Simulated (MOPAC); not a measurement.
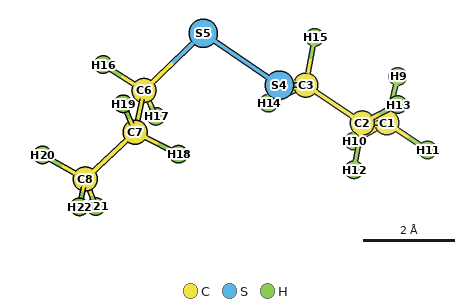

The input geometry (ball-and-stick view, seen at a tilt; atoms are numbered from 1 in the order of the input). Bond lengths as drawn: C–C 1.50 to 1.54 Å, C–H 1.06 to 1.11 Å, C–S 1.83 to 1.87 Å and S–S 2.03 Å.

Geometry relaxation of C₆H₁₄S₂ (part 1 of 2)

The run: geometry relaxation of C₆H₁₄S₂ (propyl disulfide). Method and program: PM6-D3, closed shell, dispersion D3 (MOPAC 23.2.5).

The atoms were displaced at random from an optimised geometry.

Input (calc.mop):
```
PM6-D3 EF GNORM=0.05 CYCLES=300 SINGLET PRECISE DISP MULLIK AUX(PRECISION=6) T=10M THREADS=1
job C6H14S2

C     -1.516053    -3.664895     0.823421
C     -1.800846    -2.280990     0.202964
C     -1.081847    -1.204424     0.960462
S     -1.500974     0.450730     0.198739
S     -0.409818     1.720644     1.347819
C      1.155467     1.844978     0.403408
C      0.979829     2.535166    -0.939271
C      2.291334     2.646573    -1.705647
H     -1.863586    -3.675406     1.851639
H     -0.480711    -3.872228     0.785040
H     -2.035621    -4.441926     0.279514
H     -1.505946    -2.296997    -0.844356
H     -2.892756    -2.092239     0.232300
H      0.006374    -1.317125     0.912187
H     -1.405645    -1.169748     2.015774
H      1.836437     2.391937     1.055338
H      1.554977     0.841363     0.276933
H      0.242095     1.970462    -1.505741
H      0.577091     3.543107    -0.751628
H      3.010249     3.216003    -1.096110
H      2.699579     1.682234    -1.885470
H      2.149088     3.146091    -2.624667
```

Run on 1 thread of Arm Neoverse N1, 16 GiB of memory available, shared host.

Command:
```bash
mopac calc.mop
```

What the program printed:
```
MOPAC v23.2.5
PM6-D3 CALCULATION RESULTS

 *  PM6-D3     - CORRECT DISPERSION USING D3 METHOD
 *  SINGLET    - SPIN STATE DEFINED AS A SINGLET
 *  PRECISE    - TIGHTER CRITERIA TO BE USED
 *  EF         - USE EF ROUTINE FOR MINIMUM SEARCH
 *  THREADS=1  - MULTI-THREADING NOT USED
 *  CYCLES=    - DO A MAXIMUM OF 300 STEPS
 *  GNORM      - EXIT WHEN GRADIENT NORM DROPS BELOW 0.050
 *  AUX        - OUTPUT AUXILIARY INFORMATION
 *  DISP       - PRINT DISPERSION AND HYDROGEN BOND ENERGIES
 *  MULLIK     - THE MULLIKEN ANALYSIS TO BE PERFORMED
PM6-D3 EF GNORM=0.05 CYCLES=300 SINGLET PRECISE DISP MULLIK AUX(PRECISION=6) T=10M THREADS=1
 job C6H14S2

   ATOM   CHEMICAL          X               Y               Z
  NUMBER   SYMBOL      (ANGSTROMS)     (ANGSTROMS)     (ANGSTROMS)

     1       C         -1.51605300  *  -3.66489500  *   0.82342100  *
     2       C         -1.80084600  *  -2.28099000  *   0.20296400  *
     3       C         -1.08184700  *  -1.20442400  *   0.96046200  *
     4       S         -1.50097400  *   0.45073000  *   0.19873900  *
     5       S         -0.40981800  *   1.72064400  *   1.34781900  *
     6       C          1.15546700  *   1.84497800  *   0.40340800  *
     7       C          0.97982900  *   2.53516600  *  -0.93927100  *
     8       C          2.29133400  *   2.64657300  *  -1.70564700  *
     9       H         -1.86358600  *  -3.67540600  *   1.85163900  *
    10       H         -0.48071100  *  -3.87222800  *   0.78504000  *
    11       H         -2.03562100  *  -4.44192600  *   0.27951400  *
    12       H         -1.50594600  *  -2.29699700  *  -0.84435600  *
    13       H         -2.89275600  *  -2.09223900  *   0.23230000  *
    14       H          0.00637400  *  -1.31712500  *   0.91218700  *
    15       H         -1.40564500  *  -1.16974800  *   2.01577400  *
    16       H          1.83643700  *   2.39193700  *   1.05533800  *
    17       H          1.55497700  *   0.84136300  *   0.27693300  *
    18       H          0.24209500  *   1.97046200  *  -1.50574100  *
    19       H          0.57709100  *   3.54310700  *  -0.75162800  *
    20       H          3.01024900  *   3.21600300  *  -1.09611000  *
    21       H          2.69957900  *   1.68223400  *  -1.88547000  *
    22       H          2.14908800  *   3.14609100  *  -2.62466700  *

          CARTESIAN COORDINATES

    NO.       ATOM           X           Y           Z

     1         C         -1.5161     -3.6649      0.8234
     2         C         -1.8008     -2.2810      0.2030
     3         C         -1.0818     -1.2044      0.9605
     4         S         -1.5010      0.4507      0.1987
     5         S         -0.4098      1.7206      1.3478
     6         C          1.1555      1.8450      0.4034
     7         C          0.9798      2.5352     -0.9393
     8         C          2.2913      2.6466     -1.7056
     9         H         -1.8636     -3.6754      1.8516
    10         H         -0.4807     -3.8722      0.7850
    11         H         -2.0356     -4.4419      0.2795
    12         H         -1.5059     -2.2970     -0.8444
    13         H         -2.8928     -2.0922      0.2323
    14         H          0.0064     -1.3171      0.9122
    15         H         -1.4056     -1.1697      2.0158
    16         H          1.8364      2.3919      1.0553
    17         H          1.5550      0.8414      0.2769
    18         H          0.2421      1.9705     -1.5057
    19         H          0.5771      3.5431     -0.7516
    20         H          3.0102      3.2160     -1.0961
    21         H          2.6996      1.6822     -1.8855
    22         H          2.1491      3.1461     -2.6247

           Empirical Formula: C6 H14 S2  =    22 atoms

      MOLECULAR POINT GROUP   :   C1

 SINGLET STATE CALCULATION

      RHF CALCULATION, NO. OF DOUBLY OCCUPIED LEVELS = 25

          Geometry optimization using EF

          DIAGONAL MATRIX USED AS START HESSIAN
```

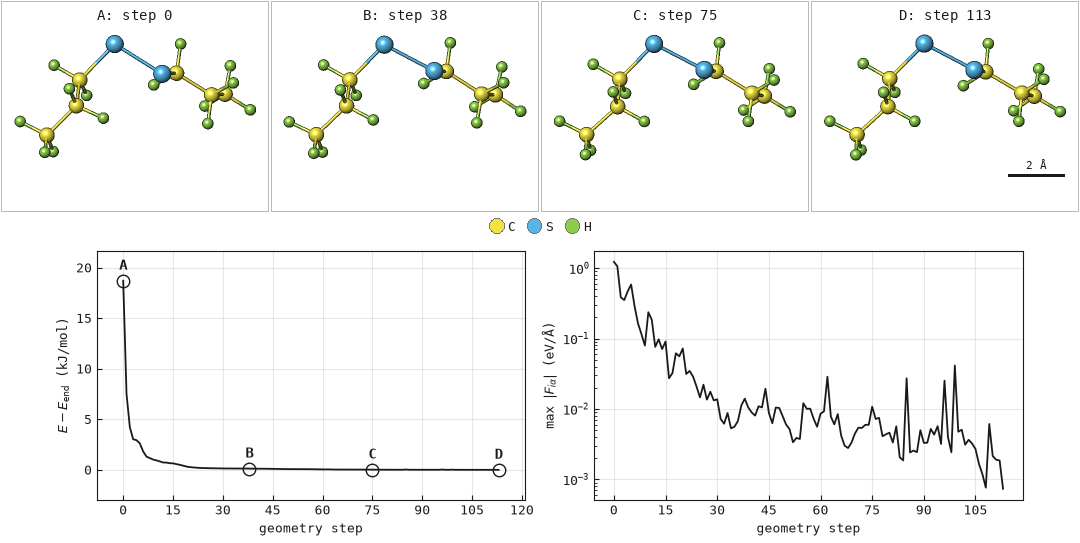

Frames of the relaxation (ball-and-stick view, seen at a tilt) above the curves, on which the letters mark them (steps are counted from 0).

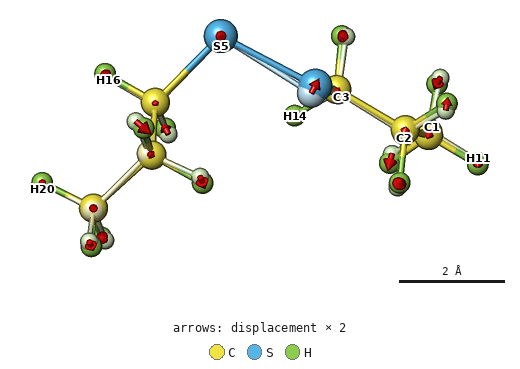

Start (faint) and end (solid) with the displacements as red arrows, magnified 2 times (ball-and-stick view, seen at a tilt). The two geometries are laid on each other by the best rigid fit. The largest move after the best rigid fit is that of H19, 0.21 Å. By element the largest moves are H 0.21 Å, S 0.17 Å, C 0.10 Å. Among the contacts that change: C3–S4 1.870 → 1.818 Å, C1–H10 1.057 → 1.096 Å, C2–C3 1.500 → 1.525 Å, C2–H12 1.088 → 1.110 Å. Among the angles that change: S4–S5–C6 102.1° → 106.2°, S4–C3–H14 107.2° → 110.6°, C3–S4–S5 101.7° → 104.9°. The energy falls by 18.7 kJ/mol in 113 geometry steps. The largest force component goes from 1.2 to 0.00074 eV/Å. (Atoms are counted from 1 in the order of the input.)

```
 CYCLE:     1 TIME:   0.023 TIME LEFT: 10.00M  GRAD.:    79.508 HEAT: -30.69376
 CYCLE:     2 TIME:   0.031 TIME LEFT: 10.00M  GRAD.:    48.198 HEAT: -33.37522
 CYCLE:     3 TIME:   0.031 TIME LEFT: 10.00M  GRAD.:    25.615 HEAT: -34.15604
 CYCLE:     4 TIME:   0.023 TIME LEFT: 10.00M  GRAD.:    18.517 HEAT: -34.44046
 CYCLE:     5 TIME:   0.016 TIME LEFT: 10.00M  GRAD.:    25.296 HEAT: -34.46254
 CYCLE:     6 TIME:   0.016 TIME LEFT: 10.00M  GRAD.:    26.902 HEAT: -34.53895
 CYCLE:     7 TIME:   0.016 TIME LEFT: 10.00M  GRAD.:    17.990 HEAT: -34.72762
 CYCLE:     8 TIME:   0.031 TIME LEFT: 10.00M  GRAD.:     9.005 HEAT: -34.85061
 CYCLE:     9 TIME:   0.031 TIME LEFT: 10.00M  GRAD.:     6.980 HEAT: -34.88589
 CYCLE:    10 TIME:   0.016 TIME LEFT: 10.00M  GRAD.:     5.338 HEAT: -34.92091
[... 94 lines of further cycles ...]
 CYCLE:   105 TIME:   0.016 TIME LEFT:  9.97M  GRAD.:     0.187 HEAT: -35.16359
 CYCLE:   106 TIME:   0.016 TIME LEFT:  9.97M  GRAD.:     0.210 HEAT: -35.16373
 CYCLE:   107 TIME:   0.016 TIME LEFT:  9.97M  GRAD.:     0.149 HEAT: -35.16377
 CYCLE:   108 TIME:   0.016 TIME LEFT:  9.97M  GRAD.:     0.090 HEAT: -35.16377
 CYCLE:   109 TIME:   0.008 TIME LEFT:  9.97M  GRAD.:     0.057 HEAT: -35.16379
 CYCLE:   110 TIME:   0.016 TIME LEFT:  9.97M  GRAD.:     0.470 HEAT: -35.16354
 CYCLE:   111 TIME:   0.016 TIME LEFT:  9.97M  GRAD.:     0.147 HEAT: -35.16376
 CYCLE:   112 TIME:   0.016 TIME LEFT:  9.97M  GRAD.:     0.155 HEAT: -35.16372
 CYCLE:   113 TIME:   0.016 TIME LEFT:  9.97M  GRAD.:     0.115 HEAT: -35.16371
 CYCLE:   114 TIME:   0.016 TIME LEFT:  9.97M  GRAD.:     0.047 HEAT: -35.16370

     GRADIENT =  0.04722 IS LESS THAN CUTOFF =  0.05000

 -------------------------------------------------------------------------------
 PM6-D3 EF GNORM=0.05 CYCLES=300 SINGLET PRECISE DISP MULLIK AUX(PRECISION=6) T=10M THREADS=1
 job C6H14S2

     GEOMETRY OPTIMISED USING EIGENVECTOR FOLLOWING (EF).
     SCF FIELD WAS ACHIEVED

                              PM6-D3 CALCULATION

          FINAL HEAT OF FORMATION =        -35.16370 KCAL/MOL =    -147.12493 KJ/MOL

          TOTAL ENERGY            =     -29408.65521 KCAL/MOL = ELECTRONIC ENERGY + CORE-CORE REPULSION
          ENERGY OF ATOMS         =      29379.26769 KCAL/MOL
                              SUM =        -29.38752 KCAL/MOL
          DISPERSION ENERGY       =         -5.77618 KCAL/MOL
                              SUM =        -35.16370 KCAL/MOL = FINAL HEAT OF FORMATION

          TOTAL ENERGY            =      -1275.27999 EV
          ELECTRONIC ENERGY       =      -6306.38693 EV
          CORE-CORE REPULSION     =       5031.10694 EV
          COSMO AREA              =        201.58 SQUARE ANGSTROMS
          COSMO VOLUME            =        200.40 CUBIC ANGSTROMS

          GRADIENT NORM           =          0.04722          =       0.01007 PER ATOM
          IONIZATION POTENTIAL    =          8.823357 EV
          HOMO LUMO ENERGIES (EV) =         -8.823 -0.839
          NO. OF FILLED LEVELS    =         25
          MOLECULAR WEIGHT        =        150.2966         POINT GROUP:  C1

          MOLECULAR DIMENSIONS (Angstroms)

            Atom       Atom       Distance
            H    20    H    11     9.26650
            H    21    S     5     3.99827
            H    10    H    18     2.78832

          SCF CALCULATIONS        =        121

          WALL-CLOCK TIME         =      1.883 SECONDS
          COMPUTATION TIME        =      1.755 SECONDS

   ATOM   CHEMICAL          X               Y               Z
  NUMBER   SYMBOL      (ANGSTROMS)     (ANGSTROMS)     (ANGSTROMS)

     1       C         -1.47350246  *  -3.64400776  *   0.71769288  *
     2       C         -1.83639141  *  -2.24380285  *   0.22356262  *
     3       C         -1.05496655  *  -1.18149144  *   0.98996970  *
     4       S         -1.58290847  *   0.42423619  *   0.32010941  *
     5       S         -0.44032090  *   1.80673701  *   1.30359883  *
     6       C          1.14527369  *   1.86754347  *   0.42903792  *
     7       C          0.97854044  *   2.45572346  *  -0.96589567  *
     8       C          2.32856218  *   2.59478317  *  -1.66852873  *
     9       H         -1.70566916  *  -3.77030332  *   1.78178536  *
    10       H         -0.40635041  *  -3.85676915  *   0.58559133  *
    11       H         -2.03118749  *  -4.41137450  *   0.16785064  *
    12       H         -1.63019034  *  -2.17061683  *  -0.86497927  *
    13       H         -2.92928880  *  -2.08407897  *   0.33856122  *
    14       H          0.03514580  *  -1.31496745  *   0.86460769  *
    15       H         -1.26288241  *  -1.23066734  *   2.07558792  *
    16       H          1.81120279  *   2.49804035  *   1.05491134  *
    17       H          1.60926723  *   0.86447790  *   0.38935047  *
    18       H          0.30680645  *   1.81630408  *  -1.57706338  *
    19       H          0.48169631  *   3.44658357  *  -0.91258836  *
    20       H          3.00511305  *   3.25971898  *  -1.11976710  *
    21       H          2.83081522  *   1.62657656  *  -1.77585334  *
    22       H          2.20543061  *   3.01195367  *  -2.67505314  *

                             CARTESIAN COORDINATES

   1    C       -1.473502460    -3.644007756     0.717692876
   2    C       -1.836391405    -2.243802846     0.223562622
   3    C       -1.054966553    -1.181491438     0.989969704
   4    S       -1.582908467     0.424236192     0.320109406
   5    S       -0.440320901     1.806737006     1.303598830
   6    C        1.145273689     1.867543468     0.429037917
   7    C        0.978540439     2.455723464    -0.965895673
   8    C        2.328562176     2.594783165    -1.668528731
   9    H       -1.705669155    -3.770303321     1.781785359
  10    H       -0.406350410    -3.856769154     0.585591328
  11    H       -2.031187487    -4.411374501     0.167850641
  12    H       -1.630190338    -2.170616827    -0.864979269
  13    H       -2.929288804    -2.084078969     0.338561215
  14    H        0.035145798    -1.314967450     0.864607686
  15    H       -1.262882409    -1.230667335     2.075587924
  16    H        1.811202787     2.498040349     1.054911344
  17    H        1.609267235     0.864477903     0.389350474
  18    H        0.306806446     1.816304084    -1.577063380
  19    H        0.481696312     3.446583567    -0.912588358
  20    H        3.005113047     3.259718977    -1.119767097
  21    H        2.830815217     1.626576558    -1.775853336
  22    H        2.205430614     3.011953671    -2.675053139

           Empirical Formula: C6 H14 S2  =    22 atoms

      MOLECULAR POINT GROUP   :   C1

                  EIGENVALUES
 -31.22479 -28.70288 -27.57756 -25.83630 -23.30876 -21.91599 -20.63610 -20.25773
 -16.24836 -16.07174 -14.91355 -14.72049 -14.32658 -13.96458 -13.69906 -13.55880
 -12.48866 -12.40303 -12.13132 -11.78575 -11.67883 -11.41964 -10.31352  -9.07859
  -8.82336  -0.83893   0.39275   0.54434   1.81184   2.11896   2.19473   2.52293
   2.60230   2.64223   2.68730   2.76381   2.92187   3.30589   3.97151   4.07354
   4.30108   4.41639   5.14936   5.19531   5.58162   5.62948   5.69309   5.77260
   5.86418   5.95459   5.96908   6.06994   6.27955   6.46258   6.65201   6.73396

              NET ATOMIC CHARGES AND DIPOLE CONTRIBUTIONS
```
